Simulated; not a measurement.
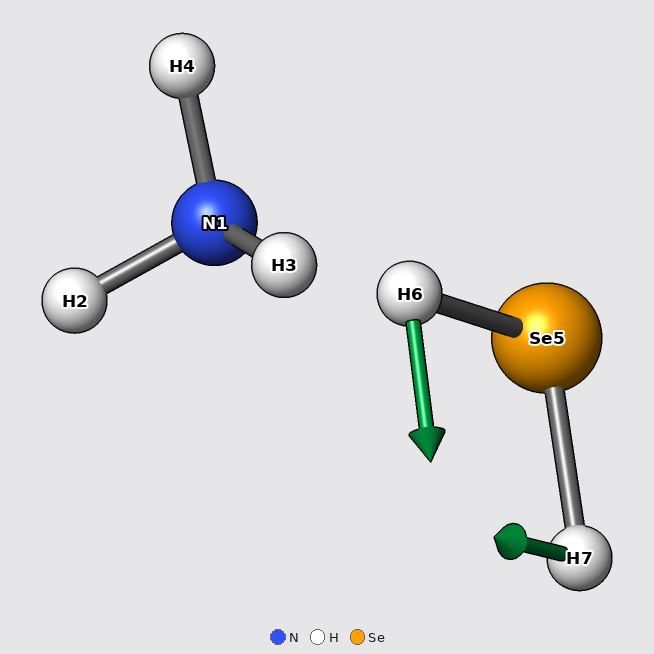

The arrows show one normal mode. Harmonic vibrations computed with RKS PBE0-D4/def2-TZVP at a stationary point of the same level.

> What kind of motion is it?

Mostly H–Se–H bending.

> Estimate its harmonic wavenumber.

1102 cm⁻¹; it is mode 8 of 15 counted from the lowest.

The PBE0-D4/def2-TZVP vibrational analysis behind this (7 atoms in its input) needed 27 s (wall time) on 2 threads (processor not recorded). The program was a development build.
